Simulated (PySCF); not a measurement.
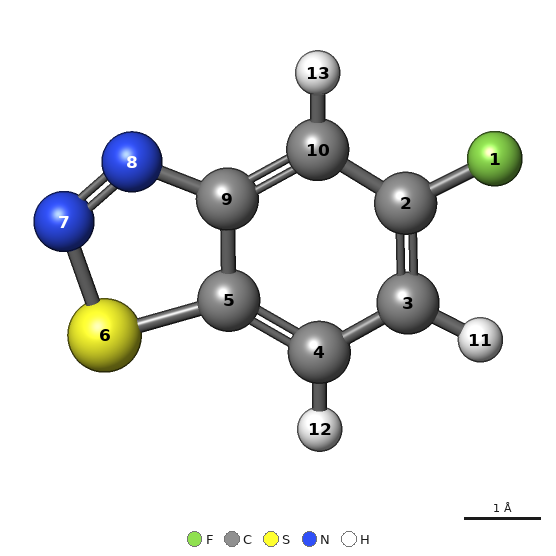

The view is orthographic, and the bar gives the scale. Computed geometry: GFN2-xTB optimisation. No frequency run is at hand to confirm it as a minimum.

Reconstruct the coordinates (Å) as seen: x to the right, y up, z towards the viewer, origin at the mean of the atomic positions.

```xyz
13
C6H3FN2S
F    2.65   1.18   0.59
C    1.48   0.59   0.31
C    1.51  -0.72  -0.17
C    0.34  -1.37  -0.48
C   -0.86  -0.69  -0.30
S   -2.50  -1.15  -0.58
N   -3.03   0.35  -0.07
N   -2.14   1.14   0.28
C   -0.88   0.65   0.18
C    0.31   1.30   0.49
H    2.46  -1.21  -0.28
H    0.34  -2.39  -0.84
H    0.32   2.31   0.86
```

Run time: the TDDFT CAM-B3LYP/def2-SVPD run behind this (13 atoms in its input) took 2 min of wall time on one thread (processor not recorded).
